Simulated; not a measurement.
# Alloy of Ga2O3 and Al2O3 (40 of 64 Ga sites exchanged), 160 atoms, part 2 of 2

PAW.

## 3. HSE06 on the final geometry

The input, in.yaml:

```yaml
crystal:
  lattice:
    - [12.001981, 0.000000, -0.015240]
    - [0.000000, 11.853033, 0.000000]
    - [-2.729120, 0.000000, 11.061023]
  atoms:
    - { symbol: Ga, position: [0.408089, 0.128060, 0.101869] }
    - { symbol: Ga, position: [0.411465, 0.375158, 0.603096] }
    - { symbol: Ga, position: [0.408994, 0.624573, 0.102427] }
    - { symbol: Ga, position: [0.410477, 0.628037, 0.602790] }
    - { symbol: Ga, position: [0.408269, 0.874541, 0.104449] }
    - { symbol: Ga, position: [0.156910, 0.374644, 0.655226] }
    - { symbol: Ga, position: [0.087697, 0.999718, 0.398052] }
    - { symbol: Ga, position: [0.092444, 0.997012, 0.899273] }
    - { symbol: Ga, position: [0.094432, 0.249611, 0.899360] }
    - { symbol: Ga, position: [0.087710, 0.500903, 0.396405] }
    - { symbol: Ga, position: [0.091744, 0.503643, 0.898897] }
    - { symbol: Ga, position: [0.909609, 0.000006, 0.601777] }
    - { symbol: Ga, position: [0.907231, 0.501574, 0.600897] }
    - { symbol: Ga, position: [0.661509, 0.001142, 0.155901] }
    - { symbol: Ga, position: [0.659160, 0.250372, 0.655364] }
    - { symbol: Ga, position: [0.659498, 0.499770, 0.155773] }
    - { symbol: Ga, position: [0.341519, 0.001372, 0.839781] }
    - { symbol: Ga, position: [0.341450, 0.248168, 0.343510] }
    - { symbol: Ga, position: [0.343171, 0.501908, 0.340465] }
    - { symbol: Ga, position: [0.340519, 0.748650, 0.841016] }
    - { symbol: Ga, position: [0.590777, 0.122865, 0.396705] }
    - { symbol: Ga, position: [0.593117, 0.873722, 0.898461] }
    - { symbol: Ga, position: [0.840259, 0.122675, 0.845634] }
    - { symbol: Ga, position: [0.840310, 0.376836, 0.846056] }
    - { symbol: Al, position: [0.409884, 0.121712, 0.602187] }
    - { symbol: Al, position: [0.407305, 0.374138, 0.100302] }
    - { symbol: Al, position: [0.410416, 0.875809, 0.600804] }
    - { symbol: Al, position: [0.156760, 0.124104, 0.160584] }
    - { symbol: Al, position: [0.158508, 0.125068, 0.657112] }
    - { symbol: Al, position: [0.157146, 0.375585, 0.159069] }
    - { symbol: Al, position: [0.156002, 0.627331, 0.158888] }
    - { symbol: Al, position: [0.157375, 0.627071, 0.658570] }
    - { symbol: Al, position: [0.156119, 0.873263, 0.160176] }
    - { symbol: Al, position: [0.157659, 0.873744, 0.656896] }
    - { symbol: Al, position: [0.088868, 0.249666, 0.397173] }
    - { symbol: Al, position: [0.090343, 0.750082, 0.398987] }
    - { symbol: Al, position: [0.090129, 0.750141, 0.898328] }
    - { symbol: Al, position: [0.912429, 0.998637, 0.103762] }
    - { symbol: Al, position: [0.912015, 0.249983, 0.105386] }
    - { symbol: Al, position: [0.907786, 0.248931, 0.600198] }
    - { symbol: Al, position: [0.912644, 0.501403, 0.103807] }
    - { symbol: Al, position: [0.909042, 0.750355, 0.101902] }
    - { symbol: Al, position: [0.909210, 0.750202, 0.602283] }
    - { symbol: Al, position: [0.657957, 0.996666, 0.659270] }
    - { symbol: Al, position: [0.659865, 0.251351, 0.157881] }
    - { symbol: Al, position: [0.659859, 0.503303, 0.659102] }
    - { symbol: Al, position: [0.661287, 0.749102, 0.161756] }
    - { symbol: Al, position: [0.659672, 0.750785, 0.657927] }
    - { symbol: Al, position: [0.340700, 0.997489, 0.342242] }
    - { symbol: Al, position: [0.342418, 0.251867, 0.839279] }
    - { symbol: Al, position: [0.341611, 0.498621, 0.841574] }
    - { symbol: Al, position: [0.341233, 0.752242, 0.341681] }
    - { symbol: Al, position: [0.589697, 0.127626, 0.897533] }
    - { symbol: Al, position: [0.594340, 0.377286, 0.397380] }
    - { symbol: Al, position: [0.587198, 0.375498, 0.897140] }
    - { symbol: Al, position: [0.591948, 0.627322, 0.398898] }
    - { symbol: Al, position: [0.591732, 0.623628, 0.897798] }
    - { symbol: Al, position: [0.590467, 0.872979, 0.398018] }
    - { symbol: Al, position: [0.841779, 0.126210, 0.340759] }
    - { symbol: Al, position: [0.841483, 0.373863, 0.340805] }
    - { symbol: Al, position: [0.841483, 0.626821, 0.341203] }
    - { symbol: Al, position: [0.840738, 0.627856, 0.842387] }
    - { symbol: Al, position: [0.841292, 0.873490, 0.342367] }
    - { symbol: Al, position: [0.842168, 0.872997, 0.841824] }
    - { symbol: O, position: [0.339424, 0.118212, 0.447457] }
    - { symbol: O, position: [0.333413, 0.131067, 0.941786] }
    - { symbol: O, position: [0.331265, 0.376558, 0.444791] }
    - { symbol: O, position: [0.338333, 0.374382, 0.944644] }
    - { symbol: O, position: [0.335025, 0.630359, 0.443157] }
    - { symbol: O, position: [0.331986, 0.619824, 0.943593] }
    - { symbol: O, position: [0.339147, 0.874536, 0.446007] }
    - { symbol: O, position: [0.330727, 0.875235, 0.944784] }
    - { symbol: O, position: [0.323792, 0.120833, 0.219884] }
    - { symbol: O, position: [0.326466, 0.128932, 0.713417] }
    - { symbol: O, position: [0.323783, 0.374823, 0.212549] }
    - { symbol: O, position: [0.329893, 0.375831, 0.722799] }
    - { symbol: O, position: [0.322656, 0.631509, 0.218196] }
    - { symbol: O, position: [0.323925, 0.621447, 0.717929] }
    - { symbol: O, position: [0.323171, 0.873530, 0.221436] }
    - { symbol: O, position: [0.324889, 0.874178, 0.711260] }
    - { symbol: O, position: [0.000916, 0.129051, 0.370002] }
    - { symbol: O, position: [0.003703, 0.123834, 0.871271] }
    - { symbol: O, position: [0.001583, 0.371021, 0.372113] }
    - { symbol: O, position: [0.004128, 0.375890, 0.870476] }
    - { symbol: O, position: [0.001097, 0.629957, 0.371004] }
    - { symbol: O, position: [0.001135, 0.630288, 0.870672] }
    - { symbol: O, position: [0.001232, 0.870412, 0.371754] }
    - { symbol: O, position: [0.002005, 0.870413, 0.870698] }
    - { symbol: O, position: [0.163354, 0.998715, 0.060570] }
    - { symbol: O, position: [0.162334, 0.999678, 0.557734] }
    - { symbol: O, position: [0.164024, 0.249283, 0.060972] }
    - { symbol: O, position: [0.163018, 0.245783, 0.550647] }
    - { symbol: O, position: [0.163038, 0.501658, 0.059595] }
    - { symbol: O, position: [0.163829, 0.504809, 0.555756] }
    - { symbol: O, position: [0.158930, 0.750637, 0.054840] }
    - { symbol: O, position: [0.161390, 0.749972, 0.554236] }
    - { symbol: O, position: [0.837337, 0.000479, 0.440272] }
    - { symbol: O, position: [0.838785, 0.992819, 0.949718] }
    - { symbol: O, position: [0.837608, 0.249547, 0.444776] }
    - { symbol: O, position: [0.836754, 0.249883, 0.951442] }
    - { symbol: O, position: [0.835982, 0.500501, 0.439465] }
    - { symbol: O, position: [0.838841, 0.506985, 0.949611] }
    - { symbol: O, position: [0.838806, 0.749761, 0.446632] }
    - { symbol: O, position: [0.838718, 0.750628, 0.945795] }
    - { symbol: O, position: [0.173443, 0.999256, 0.281249] }
    - { symbol: O, position: [0.171192, 0.999686, 0.776194] }
    - { symbol: O, position: [0.168244, 0.249245, 0.281618] }
    - { symbol: O, position: [0.176895, 0.246927, 0.779922] }
    - { symbol: O, position: [0.169686, 0.500716, 0.276821] }
    - { symbol: O, position: [0.175240, 0.503307, 0.780915] }
    - { symbol: O, position: [0.171352, 0.751145, 0.283862] }
    - { symbol: O, position: [0.168707, 0.750448, 0.780503] }
    - { symbol: O, position: [0.831899, 0.000192, 0.218891] }
    - { symbol: O, position: [0.824509, 0.994258, 0.719164] }
    - { symbol: O, position: [0.827760, 0.250907, 0.216806] }
    - { symbol: O, position: [0.827169, 0.250026, 0.715326] }
    - { symbol: O, position: [0.831164, 0.500147, 0.218312] }
    - { symbol: O, position: [0.823219, 0.506385, 0.719314] }
    - { symbol: O, position: [0.827382, 0.749314, 0.217341] }
    - { symbol: O, position: [0.825985, 0.749831, 0.715949] }
    - { symbol: O, position: [0.497148, 0.001262, 0.127936] }
    - { symbol: O, position: [0.495741, 0.998923, 0.629685] }
    - { symbol: O, position: [0.498211, 0.255132, 0.130461] }
    - { symbol: O, position: [0.494780, 0.244345, 0.625198] }
    - { symbol: O, position: [0.494186, 0.495139, 0.129875] }
    - { symbol: O, position: [0.501152, 0.501676, 0.629647] }
    - { symbol: O, position: [0.501108, 0.749872, 0.129755] }
    - { symbol: O, position: [0.499207, 0.755847, 0.630802] }
    - { symbol: O, position: [0.501910, 0.994286, 0.368213] }
    - { symbol: O, position: [0.506482, 0.003427, 0.874896] }
    - { symbol: O, position: [0.507542, 0.254968, 0.374440] }
    - { symbol: O, position: [0.503848, 0.250723, 0.869757] }
    - { symbol: O, position: [0.510344, 0.501605, 0.372067] }
    - { symbol: O, position: [0.504512, 0.500904, 0.874012] }
    - { symbol: O, position: [0.504236, 0.749538, 0.371577] }
    - { symbol: O, position: [0.505080, 0.745361, 0.872366] }
    - { symbol: O, position: [0.662269, 0.130892, 0.051613] }
    - { symbol: O, position: [0.666377, 0.117952, 0.556678] }
    - { symbol: O, position: [0.661833, 0.371412, 0.051096] }
    - { symbol: O, position: [0.663716, 0.381329, 0.553170] }
    - { symbol: O, position: [0.661973, 0.628784, 0.053282] }
    - { symbol: O, position: [0.660350, 0.627367, 0.555015] }
    - { symbol: O, position: [0.667933, 0.870283, 0.058358] }
    - { symbol: O, position: [0.660147, 0.874578, 0.553592] }
    - { symbol: O, position: [0.676951, 0.128934, 0.280128] }
    - { symbol: O, position: [0.670442, 0.119878, 0.783888] }
    - { symbol: O, position: [0.676512, 0.371532, 0.283996] }
    - { symbol: O, position: [0.669346, 0.379705, 0.783541] }
    - { symbol: O, position: [0.675314, 0.629093, 0.285499] }
    - { symbol: O, position: [0.673272, 0.627216, 0.783727] }
    - { symbol: O, position: [0.675868, 0.871004, 0.286796] }
    - { symbol: O, position: [0.675868, 0.873579, 0.779672] }
    - { symbol: O, position: [0.995077, 0.124310, 0.127425] }
    - { symbol: O, position: [0.997635, 0.129172, 0.628156] }
    - { symbol: O, position: [0.995145, 0.375450, 0.127128] }
    - { symbol: O, position: [0.992423, 0.371657, 0.627049] }
    - { symbol: O, position: [0.995060, 0.626767, 0.128806] }
    - { symbol: O, position: [0.997270, 0.628809, 0.628461] }
    - { symbol: O, position: [0.995348, 0.873830, 0.129627] }
    - { symbol: O, position: [0.997518, 0.871174, 0.627898] }
kpoints:
  mp_grid: { grid: [1, 1, 1] }
hamiltonian:
  xc: hse06
scf:
  occupations: { method: fermi_dirac, width: 0.01 }
output:
  forces: true
  eigenvalues: true
  populations: true
  eigenstates: { kpoints: [[0, 0, 0]], e_range: [-6.0, 6.0], localisation: true }
```

Command:

```console
dft run in.yaml --threads 8 --pin off --max-ram 118750MiB --runs-dir r --events-out ev --progress --plain --backend cuda --devices 0, --max-vram 170GiB
```

The log of this run was not kept. Its report gave:

```
                   item             value
            plane waves             30737
               k points                 1
                  bands               664
              electrons              1008
         SCF iterations                15
   outer exchange loops                 2
       free energy (eV)      -166955.3388
E at zero smearing (eV)      -166955.3388
      Fermi energy (eV)             8.776
   largest force (eV/Å)  0.219 on atom 92
```

Wall time 59 s (1 × NVIDIA GB200 with 8 threads of Arm Neoverse-V2, shared host); peak host memory 6.6 GiB.

Spacing of the frontier levels at the Γ point alone: 5.34 eV (6.106 to 11.446 eV).

Frontier states and how far they spread:

| level (eV) | spin | filling | atoms sharing it | main element | its share | largest atom |
| --- | --- | --- | --- | --- | --- | --- |
| -0.31 | both | 2.00 | 29.9 | O | 0.95 | – |
| -0.28 | both | 2.00 | 30.5 | O | 0.95 | – |
| -0.24 | both | 2.00 | 43.7 | O | 0.96 | – |
| -0.21 | both | 2.00 | 36.8 | O | 0.96 | – |
| -0.17 | both | 2.00 | 30.9 | O | 0.95 | – |
| -0.16 | both | 2.00 | 46.8 | O | 0.95 | – |
| 0.00 | both | 2.00 | 55.2 | O | 0.96 | – |
| 5.34 | both | 0.00 | 135.0 | O | 0.57 | – |

The largest force by HSE06 is 0.22 eV/Å, on O92: the geometry is not this level's minimum.

## 4. What came out

The summary covers parts 1 to 2. Changes of volume or cell count from the first structure of part 1.

```
             level         time   k points  top filled to lowest empty (eV)
PBEsol, relaxation  7.3 s (GPU)  (½, ½, ½)                             4.72
             HSE06   59 s (GPU)          Γ                             5.34
```

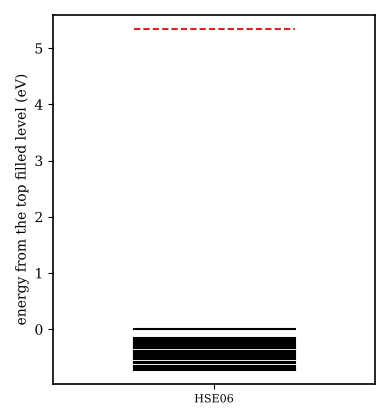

Levels near the gap by HSE06: filled black, empty red and dashed.

| quantity | value |
| --- | --- |
| relaxation | 6 recorded steps, 4.16 eV gained |
| largest shift | 0.13 Å (O98) |
| relaxed cell | a = 12.002 Å, b = 11.853 Å, c = 11.393 Å, α = 90.00°, β = 103.93°, γ = 90.00° |
| mean bonds | Al–O 1.878, Ga–O 1.920 Å |

Relaxation gains 4.16 eV, with shifts up to 0.13 Å (O98), while the volume changes by -0.1 %. Part of this undoes the random shake of the start. The mean lengths of the listed bonds run from Al–O 1.88 Å to Ga–O 1.92 Å. Rows on different k points differ by sampling as well as by level. With one k point the spacing samples only the states that fold onto it, so it can exceed the gap over the zone.
